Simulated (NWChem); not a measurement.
**the pair CH4Si···CH4Si: a chain of runs**

Wanted: a single-point energy (singlet C2H8Si2, TPSS-D2/def2-SVP), then the energy (singlet CH4Si, TPSS-D2/def2-SVP), then the energy (singlet CH4Si, TPSS-D2/def2-SVP), then the energy (singlet CH4Si, TPSS-D2/def2-SVP), then a single-point energy (singlet CH4Si, TPSS-D2/def2-SVP) of C2H8Si2 and its partners. 

The calculation is run with NWChem 7.3.0.

## 1. The molecule

C2H8Si2: 12 atoms, total charge 0, spin state singlet. The two molecules were placed rigidly side by side, at 0.8 times their contact distance; the pair isn't optimised.

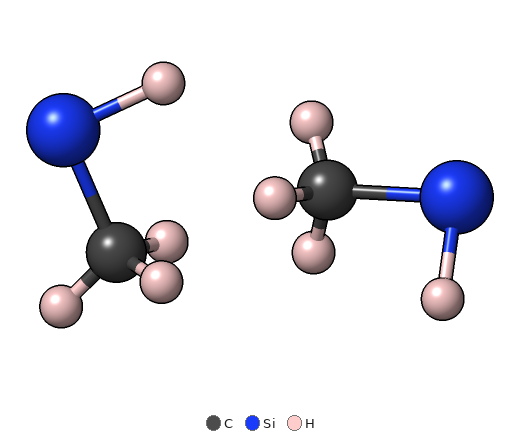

The structure, seen from a chosen angle (carbon dark grey, silicon blue, hydrogen pink).

## 2. The energy at TPSS-D2/def2-SVP (run 1)

work.nw

```
start work
title "C2H8Si2 TPSS"
memory 2200 mb
charge 0
geometry units angstroms noautosym nocenter noautoz
   C    -0.093520   -0.366020   -0.370300
   Si    0.917280    0.209780    1.122300
   H    -1.156920   -0.410120   -0.102200
   H     0.214980   -1.335620   -0.763000
   H    -0.024020    0.381980   -1.170800
   H     0.142180    1.519980    1.284000
   C    -1.921600    2.037350   -0.393600
   Si   -2.764240    3.559820   -1.137350
   H    -2.298150    1.129990   -0.883040
   H    -2.056700    1.942360    0.684470
   H    -0.847330    2.066720   -0.617650
   H    -2.312340    3.250960   -2.567010
end
basis spherical bse
   * library def2-SVP
end
dft
   xc xtpss03 ctpss03
   disp vdw 2
   grid fine
   convergence energy 1e-08
   iterations 100
   mulliken
   print low
end
task dft
```

Run with:

```sh
$ nwchem work.nw > work.out
```

The program printed:

```text
[...]
 d= 0,ls=0.0,diis     1   -659.6485306631 -8.29D+02  7.79D-03  2.86D-01     1.9
[...]
 d= 0,ls=0.0,diis    10   -659.6902075956 -1.71D-10  1.40D-07  7.49D-11    16.9
         Total DFT energy =     -659.690207595635
      One electron energy =    -1245.398058186151
           Coulomb energy =      472.114365705984
    Exchange-Corr. energy =      -55.600728065204
 Nuclear repulsion energy =      169.205867686806
    Dispersion correction =       -0.011654737071
[...]
      Total Density - Mulliken Population Analysis
     ---------------------------------------------
    Atom       Charge   Shell Charges
 -----------   ------   -------------------------------------------------------
    1 C    6     6.31   1.99  0.90  0.26  2.12  1.04  0.02
    2 Si  14    13.75   2.00  1.99  1.25  0.60  5.92  1.01  0.87  0.11
    3 H    1     0.93   0.74  0.17  0.02
    4 H    1     0.94   0.75  0.17  0.02
    5 H    1     0.93   0.74  0.17  0.03
    6 H    1     1.12   0.75  0.37  0.01
    7 C    6     6.32   1.99  0.89  0.28  2.12  1.03  0.02
    8 Si  14    13.76   2.00  1.99  1.25  0.60  5.92  1.02  0.88  0.11
    9 H    1     0.93   0.74  0.17  0.02
   10 H    1     0.93   0.75  0.16  0.02
[...]
```

Run time: 17 s. Hardware: 1 thread of AMD EPYC 9R45 (Zen 5), shared host; peak memory 0.13 GiB.

## 3. CH4Si: a single-point energy at TPSS-D2/def2-SVP (run 2)

a.nw

```
start a
memory stack 880 mb heap 220 mb global 1100 mb

geometry units atomic noautosym nocenter noautoz
C  -0.17672719 -0.69167756 -0.69976558
Si  1.73340798  0.39642675  2.12083963
H  -2.18626195 -0.77501448 -0.19313001
H   0.40625332 -2.52395601 -1.44186103
H  -0.04539122  0.72183759 -2.21249135
H   0.26868126  2.87234591  2.42640834
end

basis spherical bse
C library def2-SVP
Si library def2-SVP
H library def2-SVP
end

dft
xc xtpss03 ctpss03
disp vdw 2
grid fine
convergence energy 1e-08
maxiter 100
mulliken
print low
end

task dft energy
```

Run with:

```sh
$ nwchem a.nw > a.out
```

The program printed:

```text
[...]
 d= 0,ls=0.0,diis     1   -329.8268554835 -3.78D+02  1.06D-02  1.38D-01     0.4
[...]
 d= 0,ls=0.0,diis     8   -329.8470461262 -4.65D-11  3.04D-06  1.03D-08     2.6
         Total DFT energy =     -329.847046126162
      One electron energy =     -550.766354730437
           Coulomb energy =      200.108607498843
    Exchange-Corr. energy =      -27.790832881792
 Nuclear repulsion energy =       48.603693665578
    Dispersion correction =       -0.002159678353
[...]
      Total Density - Mulliken Population Analysis
     ---------------------------------------------
    Atom       Charge   Shell Charges
 -----------   ------   -------------------------------------------------------
    1 C    6     6.31   1.99  0.89  0.26  2.12  1.03  0.02
    2 Si  14    13.76   2.00  1.99  1.25  0.59  5.92  1.01  0.88  0.11
    3 H    1     0.94   0.74  0.18  0.02
    4 H    1     0.94   0.75  0.17  0.02
    5 H    1     0.94   0.74  0.18  0.02
    6 H    1     1.12   0.75  0.36  0.01
[...]
```

Run time: 3.3 s. Hardware: 1 thread of AMD EPYC 9R45 (Zen 5), shared host; peak memory 0.12 GiB.

## 4. CH4Si: a single-point energy at TPSS-D2/def2-SVP (run 3)

mol.nw

```
start mol
memory stack 880 mb heap 220 mb global 1100 mb

geometry units angstrom noautosym nocenter noautoz
C     -1.921600     2.037350    -0.393600
Si    -2.764240     3.559820    -1.137350
H     -2.298150     1.129990    -0.883040
H     -2.056700     1.942360     0.684470
H     -0.847330     2.066720    -0.617650
H     -2.312340     3.250960    -2.567010
end

basis spherical bse
* library def2-SVP
end

dft
xc xtpss03 ctpss03
disp vdw 2
grid fine
convergence energy 1e-08
iterations 100
mulliken
print low
end

task dft energy
```

Run with:

```sh
$ nwchem mol.nw > mol.out
```

The program printed:

```text
[...]
 d= 0,ls=0.0,diis     1   -329.8268547881 -3.78D+02  1.06D-02  1.38D-01     0.4
[...]
 d= 0,ls=0.0,diis     8   -329.8470459880 -4.97D-11  3.04D-06  1.03D-08     2.6
         Total DFT energy =     -329.847045988039
      One electron energy =     -550.766432389712
           Coulomb energy =      200.108649800340
    Exchange-Corr. energy =      -27.790836374614
 Nuclear repulsion energy =       48.603732641333
    Dispersion correction =       -0.002159665385
[...]
      Total Density - Mulliken Population Analysis
     ---------------------------------------------
    Atom       Charge   Shell Charges
 -----------   ------   -------------------------------------------------------
    1 C    6     6.31   1.99  0.89  0.26  2.12  1.03  0.02
    2 Si  14    13.76   2.00  1.99  1.25  0.59  5.92  1.01  0.88  0.11
    3 H    1     0.94   0.74  0.18  0.02
    4 H    1     0.94   0.75  0.17  0.02
    5 H    1     0.94   0.74  0.18  0.02
    6 H    1     1.12   0.75  0.36  0.01
[...]
```

It took 3.3 s on 1 thread of AMD EPYC 9R45 (Zen 5), shared host; peak memory 0.12 GiB.

## 5. CH4Si among ghost functions: a single-point energy at TPSS-D2/def2-SVP (with ghost functions) (run 4)

calc.nw

```
start calc
memory stack 880 mb heap 220 mb global 1100 mb
geometry noautosym nocenter noautoz
  C    -0.093520   -0.366020   -0.370300
  Si    0.917280    0.209780    1.122300
  H    -1.156920   -0.410120   -0.102200
  H     0.214980   -1.335620   -0.763000
  H    -0.024020    0.381980   -1.170800
  H     0.142180    1.519980    1.284000
  bqC     -1.921600     2.037350    -0.393600
  bqSi    -2.764240     3.559820    -1.137350
  bqH     -2.298150     1.129990    -0.883040
  bqH     -2.056700     1.942360     0.684470
  bqH     -0.847330     2.066720    -0.617650
  bqH     -2.312340     3.250960    -2.567010
end
basis spherical bse
  C library def2-SVP
  Si library def2-SVP
  H library def2-SVP
  bqC library C def2-SVP
  bqSi library Si def2-SVP
  bqH library H def2-SVP
end
dft
  xc xtpss03 ctpss03
  disp vdw 2
  grid fine
  convergence energy 1e-08
  iterations 100
  mulliken
  noprint "final vectors analysis"
end
task dft
```

Run with:

```sh
$ nwchem calc.nw > calc.out
```

The program printed:

```text
[...]
          Wavefunction type:  closed shell.
          No. of atoms     :    12
          No. of electrons :    24
[...]
          Charge           :     0
          Spin multiplicity:     1
[...]
          AO basis - number of functions:   104
[...]
              XC Information
              --------------
                  TPSS metaGGA Exchange Functional  1.000
             TPSS03 metaGGA Correlation Functional  1.000
[...]
 d= 0,ls=0.0,diis     1   -329.8272541400 -3.78D+02  5.32D-03  1.39D-01     1.7
[...]
 d= 0,ls=0.0,diis     8   -329.8475016492  5.91D-11  1.62D-06  1.20D-08    12.3
         Total DFT energy =     -329.847501649237
      One electron energy =     -550.756366497044
           Coulomb energy =      200.096492530280
    Exchange-Corr. energy =      -27.789165183680
 Nuclear repulsion energy =       48.603697178674
    Dispersion correction =       -0.002159677468
[...]
      Total Density - Mulliken Population Analysis
     ---------------------------------------------
    Atom       Charge   Shell Charges
 -----------   ------   -------------------------------------------------------
    1 C    6     6.31   1.99  0.89  0.26  2.12  1.03  0.02
    2 Si  14    13.76   2.00  1.99  1.25  0.59  5.92  1.02  0.88  0.11
    3 H    1     0.92   0.74  0.16  0.02
    4 H    1     0.94   0.75  0.17  0.02
    5 H    1     0.93   0.74  0.17  0.02
    6 H    1     1.11   0.75  0.36  0.01
    7 X    0    -0.01   0.00  0.00 -0.01 -0.00 -0.00 -0.00
    8 X    0     0.00  -0.00 -0.00  0.00  0.00 -0.00  0.00  0.00  0.00
    9 X    0     0.01  -0.00  0.01 -0.00
   10 X    0     0.01  -0.00  0.01 -0.00
[...]
```

Wall time 13 s (1 thread of AMD EPYC 9R45 (Zen 5), shared host); peak memory 0.13 GiB.

## 6. CH4Si among ghost functions: the energy at TPSS-D2/def2-SVP (with ghost functions) (run 5)

sp.nw

```
start sp
title "CH4Si"
memory 2200 mb

geometry units atomic noautosym nocenter noautoz
  C   -3.63129772   3.85003352  -0.74379620
  Si  -5.22365654   6.72708485  -2.14928001
  H   -4.34287409   2.13537162  -1.66870376
  H   -3.88659972   3.67052844   1.29346084
  H   -1.60122164   3.90553478  -1.16718934
  H   -4.36968931   6.14342404  -4.85094586
  bqC     -0.176727    -0.691678    -0.699766
  bqSi     1.733408     0.396427     2.120840
  bqH     -2.186262    -0.775014    -0.193130
  bqH      0.406253    -2.523956    -1.441861
  bqH     -0.045391     0.721838    -2.212491
  bqH      0.268681     2.872346     2.426408
end

basis spherical bse
  C library def2-SVP
  Si library def2-SVP
  H library def2-SVP
  bqC library C def2-SVP
  bqSi library Si def2-SVP
  bqH library H def2-SVP
end

dft
  xc xtpss03 ctpss03
  mult 1
  disp vdw 2
  grid fine
  convergence energy 1e-08
  iterations 100
  mulliken
  print low
end

task dft energy
```

Run with:

```sh
$ nwchem sp.nw > sp.out
```

The program printed:

```text
[...]
 d= 0,ls=0.0,diis     1   -329.8275134326 -3.78D+02  5.31D-03  1.40D-01     1.7
[...]
 d= 0,ls=0.0,diis     8   -329.8476913385  6.08D-11  1.60D-06  1.20D-08    12.5
         Total DFT energy =     -329.847691338510
      One electron energy =     -550.749539289388
           Coulomb energy =      200.089319023933
    Exchange-Corr. energy =      -27.789040571714
 Nuclear repulsion energy =       48.603729164911
    Dispersion correction =       -0.002159666251
[...]
      Total Density - Mulliken Population Analysis
     ---------------------------------------------
    Atom       Charge   Shell Charges
 -----------   ------   -------------------------------------------------------
    1 C    6     6.33   1.99  0.89  0.28  2.12  1.03  0.02
    2 Si  14    13.76   2.00  1.99  1.25  0.59  5.92  1.01  0.88  0.11
    3 H    1     0.92   0.74  0.16  0.02
    4 H    1     0.93   0.75  0.16  0.02
    5 H    1     0.91   0.74  0.15  0.02
    6 H    1     1.12   0.75  0.36  0.01
    7 X    0    -0.00   0.00  0.00 -0.00 -0.00  0.00 -0.00
    8 X    0     0.00   0.00  0.00 -0.00  0.00  0.00 -0.00 -0.00 -0.00
    9 X    0     0.01  -0.00  0.01 -0.00
   10 X    0     0.00   0.00  0.00  0.00
[...]
```

Wall time 13 s (1 thread of AMD EPYC 9R45 (Zen 5), shared host); peak memory 0.13 GiB.

## 7. Outcome

| quantity | value |
| --- | --- |
| run 1, TPSS-D2/def2-SVP: total energy | -659.69021 Eh |
| run 1, TPSS-D2/def2-SVP: dispersion energy | -30.60 kJ/mol |
| CH4Si, run 2: total energy | -329.84705 Eh |
| CH4Si, run 2: dispersion energy | -5.67 kJ/mol |
| CH4Si, run 3: total energy | -329.84705 Eh |
| CH4Si, run 3: dispersion energy | -5.67 kJ/mol |
| CH4Si among ghost functions, run 4: total energy | -329.84750 Eh |
| CH4Si among ghost functions, run 4: dipole moment | 1.24 D |
| CH4Si among ghost functions, run 4: dispersion energy | -5.67 kJ/mol |
| CH4Si among ghost functions, run 5: total energy | -329.84769 Eh |
| CH4Si among ghost functions, run 5: dispersion energy | -5.67 kJ/mol |
| interaction energy of the rigid parts CH4Si and CH4Si (parts in their own basis; closest atoms 1.96 Å apart) | 0.106 eV |
| interaction energy of the rigid parts CH4Si and CH4Si (parts in the whole basis, counterpoise; closest atoms 1.96 Å apart) | 0.136 eV |

The interaction energy of the rigid parts CH4Si and CH4Si (parts in their own basis; closest atoms 1.96 Å apart) is 0.11 eV (2.4 kcal/mol): the parts repel at this shape. Without counterpoise this holds the superposition error of the basis. The interaction energy of the rigid parts CH4Si and CH4Si (parts in the whole basis, counterpoise; closest atoms 1.96 Å apart) is 0.14 eV (13.1 kJ/mol): the parts repel at this shape. The basis-set superposition error is 2.9 kJ/mol. Mulliken charges (run 1, TPSS-D2/def2-SVP) run from -0.32 on C7 to +0.25 on Si2; they depend strongly on the basis. Mulliken charges (CH4Si, run 2) run from -0.31 on C1 to +0.24 on Si2; they depend strongly on the basis. Mulliken charges (CH4Si, run 3) run from -0.31 on C1 to +0.24 on Si2; they depend strongly on the basis.
